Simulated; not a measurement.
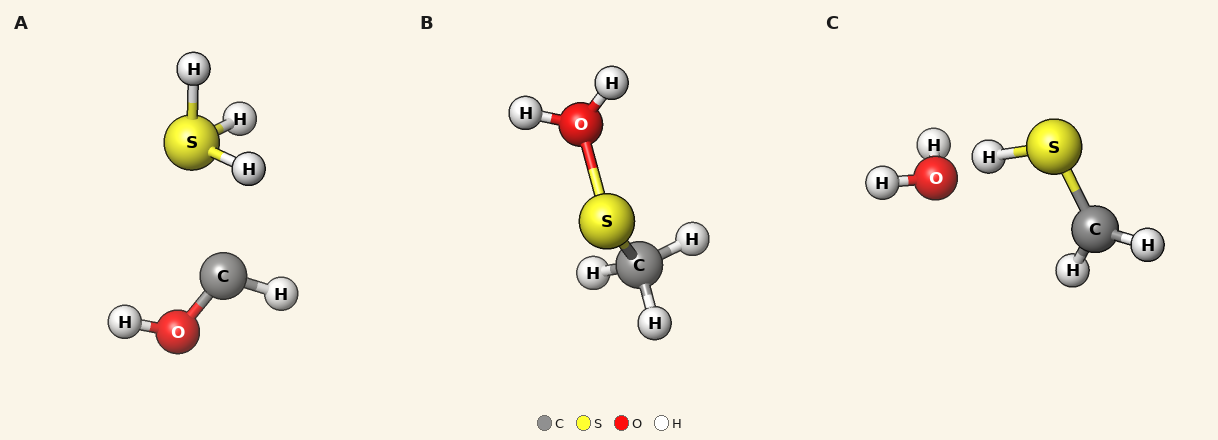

3 stationary structures of one formula. Charge +1, singlet. Geometries: PBE-D4/def2-SVP. Electronic energies: PBE-D4/def2-SVP, without zero-point energy. No frequency run is at hand to confirm each as a minimum. Each is one conformer, not always the lowest.

> Rank them by energy, lowest first.

C is lowest (Cs); B lies 16.1 kcal/mol above it (Cs), A lies 60.8 kcal/mol above it.

Timing: 3 timed runs behind this (inputs of 8 atoms) took 16 to 55 s of wall time each, on 2 threads of Intel Xeon Platinum 8375C. The hosts were shared, so the times are rough. The program was a development build.
